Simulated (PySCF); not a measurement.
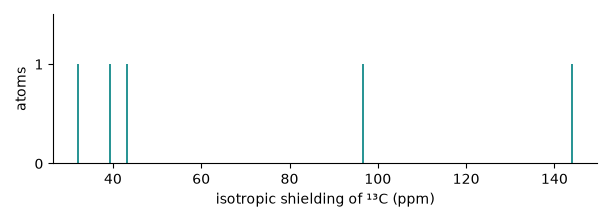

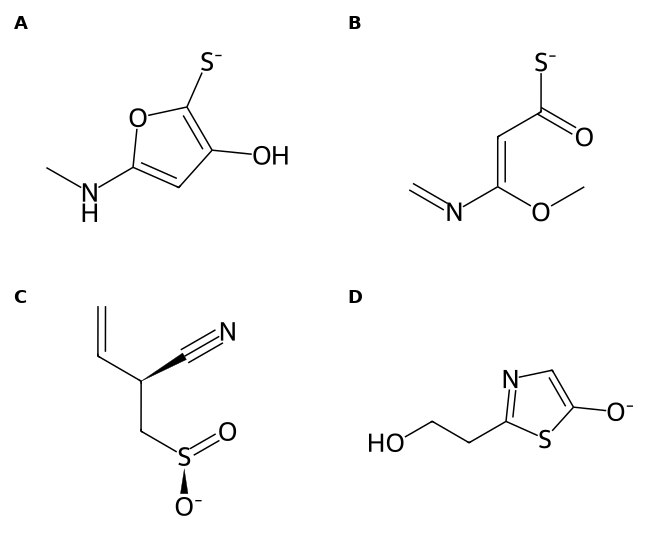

The sticks are computed shieldings of one of the molecules, for one fixed geometry (GFN2-xTB) with near-equal lines merged to their mean. Low shielding means a high chemical shift. Method: GIAO PBE0/pcSseg-1 NMR shielding, non-relativistic, gas phase (PySCF 2.14.0).

Which molecule gives this pattern?

A, `CNc1cc(O)c([S-])o1`. Its 5 C atoms give lines at 32.1, 39.3, 43.1, 96.6, 144.1 ppm.

Run times: 4 timed runs behind this (PBE0/pcSseg-1 NMR shielding; inputs of 15 atoms) took 32 to 37 s of wall time each, on one thread of Arm Neoverse V1. The hosts were shared, so the times are rough.
